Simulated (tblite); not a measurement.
## Frequency calculation of C$_{3}$H$_{4}$AlN

C$_{3}$H$_{4}$AlN, computed with GFN2-xTB, R-SCC (tblite 0.8.0).

The geometry was optimised with GFN2-xTB.

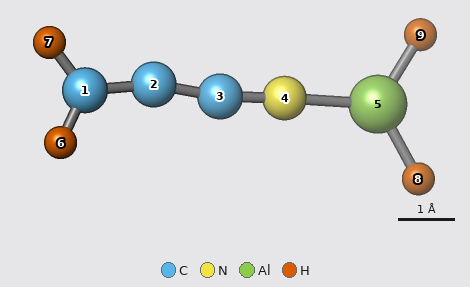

*The input geometry (ball-and-stick view, seen at a tilt; atoms are numbered from 1 in the order of the input). Sticks mark near contacts.*

Bond lengths as drawn: Al–H 1.54 Å, Al–N 1.77 Å, C–C 1.27 to 1.31 Å, C–H 1.08 Å and C–N 1.22 Å.

Summary:

```tsv
quantity	value
outcome	converged
total energy	−12.384216 hartree
basis functions	29
largest force	0.001 eV/Å
HOMO	−9.64 eV
LUMO	−8.23 eV
zero-point energy	0.050076 hartree
dipole moment	1.89 D
wavenumbers, lowest and highest	75 and 3045 cm⁻¹
hardware	1 thread of Intel Xeon @ 2.50GHz (Skylake/Cascade Lake), 189 GiB of memory available, shared host
wall time	0.86 s
peak memory	0.068 GiB
```

The input (run.py):
```python
import json
import numpy as np
from tblite.interface import Calculator
from tblite.interface import symbols_to_numbers
from ase.data import atomic_masses

symbols = list(map(str, np.loadtxt("start.xyz", skiprows=2, usecols=0, dtype=str, ndmin=1)))
numbers = np.array(symbols_to_numbers(symbols))
positions = np.loadtxt("start.xyz", skiprows=2, usecols=(1, 2, 3), ndmin=2) / 0.529177210903

xtb = Calculator("GFN2-xTB", numbers, positions, charge=0, uhf=0)
xtb.set("verbosity", 0)
xtb.set("accuracy", 0.01)
wfn = xtb.singlepoint()
h = 0.005  # bohr
n = positions.size
H, D = np.zeros((n, n)), np.zeros((n, 3))
for a in range(n):
    g, d = [], []
    for sign in (1, -1):
        x = positions.ravel().copy()
        x[a] += sign * h
        xtb.update(x.reshape(-1, 3))
        y = xtb.singlepoint()
        g.append(y.get('gradient').ravel())
        d.append(y.get('dipole'))
    H[a], D[a] = (g[0] - g[1]) / (2 * h), (d[0] - d[1]) / (2 * h)
mass = np.repeat(atomic_masses[numbers], 3)
H = (H + H.T) / 2 / np.sqrt(np.outer(mass, mass))
# project out translations and rotations
com = positions - atomic_masses[numbers] @ positions / atomic_masses[numbers].sum()
T = [np.tile(v, len(numbers)) for v in np.eye(3)] + [np.cross(com, v).ravel() for v in np.eye(3)]
U, sv, _ = np.linalg.svd((np.array(T) * np.sqrt(mass)).T)
Q = U[:, (sv > 1e-3 * sv.max()).sum():]
w, V = np.linalg.eigh(Q.T @ H @ Q)
freq = np.sign(w) * np.sqrt(np.abs(w)) * 5140.487
inten = (((Q @ V).T / np.sqrt(mass)) @ D) ** 2
inten = inten.sum(axis=1) * 974.88
print(f"E = {wfn.get('energy'):.8f} Eh, max gradient {np.abs(wfn.get('gradient')).max():.2e} Eh/bohr")
print("mode   frequency/cm^-1   IR/(km/mol)")
for i, (v, s) in enumerate(zip(freq, inten), 1):
    print(f"{i:4d} {v:14.2f} {s:14.3f}")
zpe = freq[freq > 0].sum() / 2 / 219474.63
print(f"imaginary modes: {(freq < -10).sum()}, zero-point energy {zpe:.6f} Eh = {zpe * 27.211386:.4f} eV")
out = {k: np.asarray(wfn.get(k)).tolist() for k in ("energy", "gradient", "charges", "dipole", "orbital-energies", "orbital-occupations")}
out.update(symbols=symbols, positions=(positions * 0.529177210903).tolist(), frequencies=freq.tolist(), intensities=inten.tolist(), zpe=zpe)
json.dump(out, open("results.json", "w"))
```

File start.xyz:
```
9

C      1.016692     2.033804    -1.546004
C      0.591917     1.144450    -0.678841
C      0.070490     0.138659    -0.105746
N     -0.372610    -0.754098     0.601250
Al    -1.040281    -2.078126     1.568541
H      0.851766     1.933647    -2.612890
H      1.555955     2.915285    -1.228053
H     -1.783909    -3.250029     0.900363
H     -0.890039    -2.083603     3.101379
```

Command:
```bash
python run.py
```

The program's output:
```
E = -12.38421579 Eh, max gradient 1.60e-05 Eh/bohr
mode   frequency/cm^-1   IR/(km/mol)
   1          74.96          0.925
   2          75.74          3.670
   3         131.82          7.863
   4         139.42          0.636
   5         218.95          0.714
   6         330.90         26.128
   7         394.85         69.104
   8         518.11         15.128
   9         527.64          6.572
  10         651.74        174.034
  11         820.72        449.345
  12         892.03         20.857
  13        1005.87         12.566
  14        1088.05         85.355
  15        1413.72         26.576
  16        1785.39        164.705
  17        1803.97        444.224
  18        1818.40        178.064
  19        2245.61        921.995
  20        2997.73         39.051
  21        3045.13         24.075
imaginary modes: 0, zero-point energy 0.050076 Eh = 1.3626 eV
```

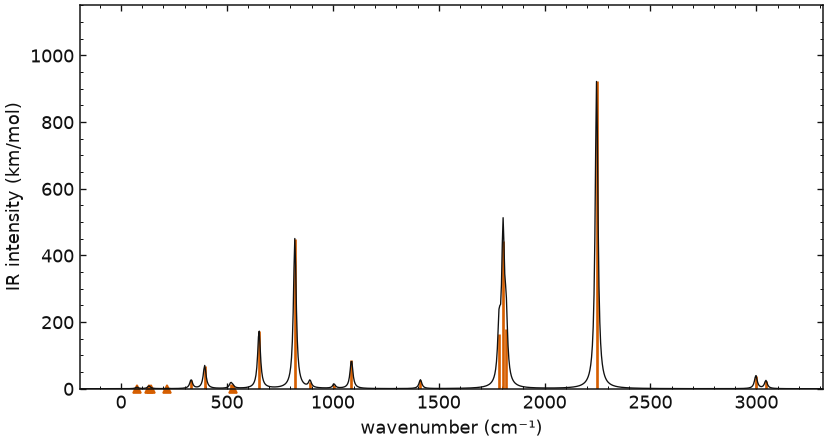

*Harmonic infrared spectrum, unscaled: sticks (degenerate modes added up, dark ones marked on the axis) with a Lorentzian envelope of 16 cm⁻¹ full width, scaled to the tallest stick.*

21 modes from 75 to 3045 cm⁻¹, none imaginary. The strongest line is at 2246 cm⁻¹ (922 km/mol).

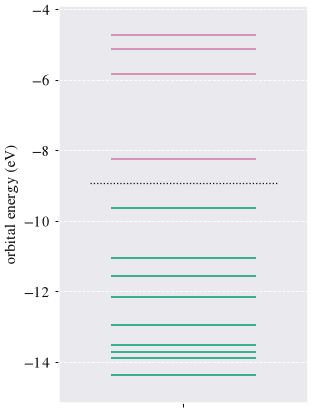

*Orbital energies near the frontier; the dotted line parts filled from empty levels, and levels within 0.02 eV of each other stand side by side.*

Highest filled −9.64 eV, lowest empty −8.23 eV, 1.41 eV apart.

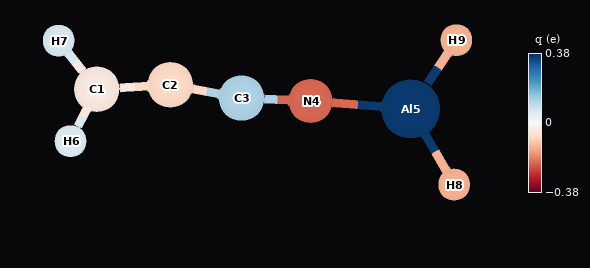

*Mulliken charges, as the colour of each atom (ball-and-stick view, seen at a tilt; atoms are numbered from 1 in the order of the input).*

By element: C −0.07 to +0.12, N −0.22, Al +0.36 and H −0.13 to +0.06 e.
